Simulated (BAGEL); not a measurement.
# UHF/STO-3G (density fitting with qzvpp-jkfit) run of Si3H7 (SMILES [SiH3][SiH][SiH3])

What is the vertical doublet–quartet gap of Si3H7 at UHF/STO-3G (density fitting with qzvpp-jkfit)? 

The results are computed with BAGEL 1.2.2.

## (1) The system as given

Si3H7 has 10 atoms, charge 0, and is taken as a doublet. SMILES: `[SiH3][SiH][SiH3]`. The coordinates come from a PBE0-D4/def2-TZVP relaxation.

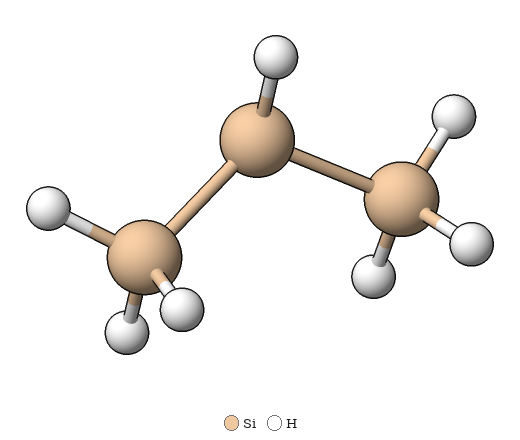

Viewed from a chosen angle; silicon light orange, hydrogen white.

## (2) The energy at UHF/STO-3G (density fitting with qzvpp-jkfit)

Input file input.json:

```json
{ "bagel": [

{
  "title": "molecule",
  "basis": "sto-3g",
  "df_basis": "qzvpp-jkfit",
  "angstrom": "true",
  "geometry": [
    { "atom": "Si", "xyz": [   -1.326900,    0.854900,   -1.209200 ] },
    { "atom": "Si", "xyz": [    0.719400,   -0.131600,   -0.719600 ] },
    { "atom": "Si", "xyz": [    1.000400,   -1.003300,    1.416100 ] },
    { "atom": "H", "xyz": [   -2.411900,   -0.065200,   -0.777100 ] },
    { "atom": "H", "xyz": [   -1.443700,    1.089800,   -2.673000 ] },
    { "atom": "H", "xyz": [   -1.505500,    2.157900,   -0.508900 ] },
    { "atom": "H", "xyz": [    1.885800,    0.672200,   -1.184600 ] },
    { "atom": "H", "xyz": [   -0.178100,   -1.849500,    1.741300 ] },
    { "atom": "H", "xyz": [    1.115000,    0.064100,    2.449300 ] },
    { "atom": "H", "xyz": [    2.228500,   -1.840300,    1.468800 ] }
  ]
},
{
  "title": "uhf",
  "charge": 0,
  "nopen": 1
},
{
  "title": "print",
  "file": "orbitals.molden",
  "orbitals": "true"
}

]}
```

Launch:

```bash
$ BAGEL_NUM_THREADS=1 BAGEL input.json > input.out
```

Log:

```text
* using 1 threads per process

  ===============================================================
  ===============================================================

  *** Geometry ***

  { "atom" : "Si", "xyz" : [     -2.507478,      1.615527,     -2.285057 ] },
  { "atom" : "Si", "xyz" : [      1.359469,     -0.248688,     -1.359847 ] },
  { "atom" : "Si", "xyz" : [      1.890482,     -1.895962,      2.676041 ] },
  { "atom" : "H", "xyz" : [     -4.557830,     -0.123210,     -1.468506 ] },
  { "atom" : "H", "xyz" : [     -2.728198,      2.059424,     -5.051238 ] },
  { "atom" : "H", "xyz" : [     -2.844983,      4.077840,     -0.961682 ] },
  { "atom" : "H", "xyz" : [      3.563646,      1.270274,     -2.238570 ] },
  { "atom" : "H", "xyz" : [     -0.336560,     -3.495048,      3.290580 ] },
  { "atom" : "H", "xyz" : [      2.107045,      0.121131,      4.628506 ] },
  { "atom" : "H", "xyz" : [      4.211255,     -3.477663,      2.775630 ] },

  Number of auxiliary basis functions:      510

  Since a DF basis is specified, we compute 2- and 3-index integrals:
    o Being stored without compression. Storage requirement is 0.005 GB

  Number of basis functions:       34
  Number of electrons      :       49

    * METHOD: MOLECULE                             0.17

  *** Open-shell HF ***

  === Nuclear Repulsion ===
   181.6728796347

      * DIIS with orbital gradients will be used.

  === UHF iteration (sto-3g) ===
      0       -860.81608946          0.01156604           0.05
      1       -860.84418147          0.00307606           0.05
      2       -860.84684643          0.00109006           0.05
      3       -860.84747247          0.00020860           0.05
      4       -860.84757519          0.00007292           0.05
      5       -860.84761604          0.00002173           0.05
      6       -860.84762637          0.00001088           0.05
      7       -860.84762880          0.00000502           0.05
      8       -860.84762906          0.00000062           0.05
      9       -860.84762906          0.00000019           0.04
     10       -860.84762907          0.00000010           0.04
     11       -860.84762907          0.00000005           0.05
     12       -860.84762907          0.00000001           0.05
     13       -860.84762907          0.00000000           0.05
    * SCF iteration converged.

    * S^2 (UHF) is 0.7569

    * Permanent dipole moment:
           (   -0.058038,     0.110363,     0.129718) a.u.

    * METHOD: UHF                                  0.75

    * METHOD: PRINT                                0.00

  ===============================================================
```

Run time: 1.1 s. Hardware: 1 thread of Arm Neoverse V2, shared host; peak memory 0.082 GiB.

## (3) The quartet

Input file calc.json:

```json
{ "bagel" : [

{
  "title" : "molecule",
  "basis" : "sto-3g",
  "df_basis" : "qzvpp-jkfit",
  "angstrom" : true,
  "geometry" : [
    { "atom" : "Si", "xyz" : [   -1.326900,    0.854900,   -1.209200 ] },
    { "atom" : "Si", "xyz" : [    0.719400,   -0.131600,   -0.719600 ] },
    { "atom" : "Si", "xyz" : [    1.000400,   -1.003300,    1.416100 ] },
    { "atom" : "H", "xyz" : [   -2.411900,   -0.065200,   -0.777100 ] },
    { "atom" : "H", "xyz" : [   -1.443700,    1.089800,   -2.673000 ] },
    { "atom" : "H", "xyz" : [   -1.505500,    2.157900,   -0.508900 ] },
    { "atom" : "H", "xyz" : [    1.885800,    0.672200,   -1.184600 ] },
    { "atom" : "H", "xyz" : [   -0.178100,   -1.849500,    1.741300 ] },
    { "atom" : "H", "xyz" : [    1.115000,    0.064100,    2.449300 ] },
    { "atom" : "H", "xyz" : [    2.228500,   -1.840300,    1.468800 ] }
  ]
},
{ "title" : "uhf", "nopen" : 3 },
{ "title" : "print", "file" : "orbitals.molden", "orbitals" : true }

]}
```

Launch:

```bash
$ BAGEL_NUM_THREADS=1 BAGEL calc.json > calc.out
```

Log:

```text
* using 1 threads per process

  ===============================================================
  ===============================================================

  *** Geometry ***

  { "atom" : "Si", "xyz" : [     -2.507478,      1.615527,     -2.285057 ] },
  { "atom" : "Si", "xyz" : [      1.359469,     -0.248688,     -1.359847 ] },
  { "atom" : "Si", "xyz" : [      1.890482,     -1.895962,      2.676041 ] },
  { "atom" : "H", "xyz" : [     -4.557830,     -0.123210,     -1.468506 ] },
  { "atom" : "H", "xyz" : [     -2.728198,      2.059424,     -5.051238 ] },
  { "atom" : "H", "xyz" : [     -2.844983,      4.077840,     -0.961682 ] },
  { "atom" : "H", "xyz" : [      3.563646,      1.270274,     -2.238570 ] },
  { "atom" : "H", "xyz" : [     -0.336560,     -3.495048,      3.290580 ] },
  { "atom" : "H", "xyz" : [      2.107045,      0.121131,      4.628506 ] },
  { "atom" : "H", "xyz" : [      4.211255,     -3.477663,      2.775630 ] },

  Number of auxiliary basis functions:      510

  Since a DF basis is specified, we compute 2- and 3-index integrals:
    o Being stored without compression. Storage requirement is 0.005 GB

  Number of basis functions:       34
  Number of electrons      :       49

    * METHOD: MOLECULE                             0.17

  *** Open-shell HF ***

  === Nuclear Repulsion ===
   181.6728796347

      * DIIS with orbital gradients will be used.

  === UHF iteration (sto-3g) ===
      0       -860.47209586          0.01168921           0.05
      1       -860.51670303          0.00363202           0.05
      2       -860.52316135          0.00137607           0.05
      3       -860.52509527          0.00031555           0.05
      4       -860.52542164          0.00014999           0.05
      5       -860.52558539          0.00005776           0.05
      6       -860.52561414          0.00001684           0.05
      7       -860.52561566          0.00000564           0.05
      8       -860.52561583          0.00000224           0.05
      9       -860.52561586          0.00000189           0.05
     10       -860.52561587          0.00000182           0.05
     11       -860.52561587          0.00000185           0.05
     12       -860.52561587          0.00000166           0.05
     13       -860.52561586          0.00000109           0.05
     14       -860.52561585          0.00000016           0.05
     15       -860.52561585          0.00000008           0.05
     16       -860.52561585          0.00000005           0.05
     17       -860.52561585          0.00000001           0.05
     18       -860.52561585          0.00000001           0.05
    * SCF iteration converged.

    * S^2 (UHF) is 3.7559

    * Permanent dipole moment:
           (   -0.076885,     0.159291,     0.180560) a.u.

    * METHOD: UHF                                  1.01

    * METHOD: PRINT                                0.00

  ===============================================================
```

Run time: 1.4 s. Hardware: 1 thread of Arm Neoverse V2, shared host; peak memory 0.082 GiB.

## (4) What came out

Level: UHF/STO-3G (density fitting with qzvpp-jkfit).

| quantity | value |
| --- | --- |
| doublet: total energy | -860.84763 Eh |
| doublet: dipole moment | 0.46 D |
| doublet: ⟨S²⟩ | 0.757 |
| quartet: total energy | -860.52562 Eh |
| quartet: dipole moment | 0.64 D |
| quartet: ⟨S²⟩ | 3.756 |
| vertical energy of the quartet above the doublet | 8.762 eV |

At this shape the quartet lies 8.76 eV (845 kJ/mol) above the doublet. In a minimal basis such a difference can be off by several eV, whatever the method.
